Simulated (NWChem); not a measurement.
**Energy and gradient calculation, with input and output: BH₂Cl**

The run: energy and gradient calculation of BH₂Cl, SMILES BCl. Method and program: HF/STO-3G, RHF (NWChem 7.3.0).

The geometry comes from this level: PBE0-D4/def2-TZVP.

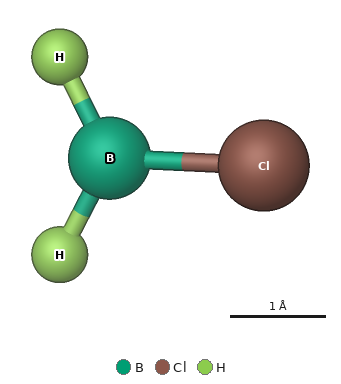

*The input geometry (ball-and-stick view, seen at an oblique angle).*

Results in brief

```json
{"quantity": "outcome", "value": "converged"}
{"quantity": "total energy", "value": "−480.128635 hartree"}
{"quantity": "basis functions", "value": "16"}
{"quantity": "largest force", "value": "1.867 eV/Å"}
{"quantity": "HOMO", "value": "−10.58 eV"}
{"quantity": "LUMO", "value": "5.63 eV"}
{"quantity": "dipole moment", "value": "1.50 D"}
{"quantity": "hardware", "value": "1 thread of Intel Xeon @ 2.70GHz, 189 GiB of memory available, shared host"}
{"quantity": "wall time", "value": "2.5 s"}
{"quantity": "peak memory", "value": "0.098 GiB"}
```

Input file
```python
from ase import Atoms
from ase.calculators.nwchem import NWChem

mol = Atoms('BClHH', positions=[
    [-0.116700, 0.021700, -0.075300],
    [1.365000, -0.395300, 0.721200],
    [-1.106200, -0.559500, 0.240400],
    [-0.086600, 0.872800, -0.906600],
])

calc = NWChem(
    label='mol',
    theory='scf',
    memory='2200 mb',
    basis='STO-3G',
    basispar='spherical bse',
    scf={'nopen': '0', 'rhf': None, 'thresh': '1e-08', 'maxiter': '80'},
)
mol.calc = calc

forces = mol.get_forces()
print(f"energy = {mol.get_potential_energy():.6f} eV")
print("forces (eV/A):")
for s, f in zip(mol.symbols, forces):
    print(f"{s:2s} {f[0]:10.5f} {f[1]:10.5f} {f[2]:10.5f}")
print("dipole (e A):", mol.get_dipole_moment().round(4))
```

File mol.nwi
```
title "mol"

permanent_dir mol

scratch_dir mol

start mol

geometry units angstrom nocenter noautosym noautoz
  B  -1.1670000000000000e-01 2.1700000000000001e-02 -7.5300000000000006e-02
  Cl 1.3650000000000000e+00 -3.9529999999999998e-01 7.2119999999999995e-01
  H  -1.1062000000000001e+00 -5.5950000000000000e-01 2.4040000000000000e-01
  H  -8.6599999999999996e-02 8.7280000000000002e-01 -9.0659999999999996e-01
end

memory 2200 mb

basis spherical bse noprint
   * library STO-3G
end

scf
  nopen 0
  rhf
  thresh 1e-08
  maxiter 80
end

task scf gradient
```

Command:
```bash
export ASE_NWCHEM_COMMAND="nwchem PREFIX.nwi > PREFIX.nwo"
python run.py
```

Log
```
energy = -13064.965627 eV
forces (eV/A):
B    -1.59763    0.44706   -0.85613
Cl    1.00474   -0.28256    0.53988
H     0.74521    0.54734   -0.34592
H    -0.15231   -0.71184    0.66216
dipole (e A): [-0.2672  0.0752 -0.1436]
```

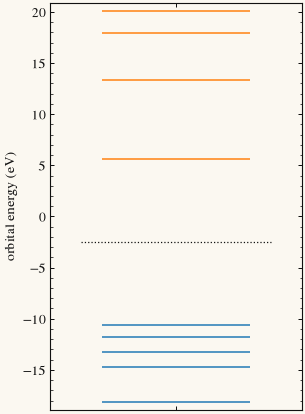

*Orbital energies near the frontier; the dotted line parts filled from empty levels, and levels within 0.02 eV of each other stand side by side.*

Highest filled −10.58 eV, lowest empty 5.63 eV, 16.21 eV apart.

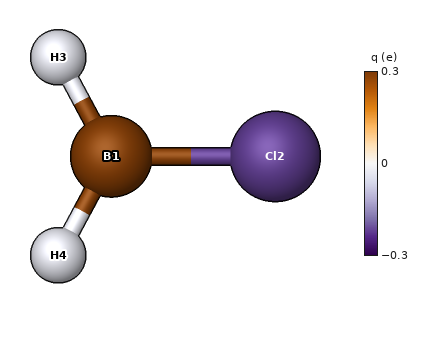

*Mulliken charges, as the colour of each atom (ball-and-stick view, seen on its broad side; atoms are numbered from 1 in the order of the input).*

By element: B +0.29, Cl −0.22 and H −0.03 e.
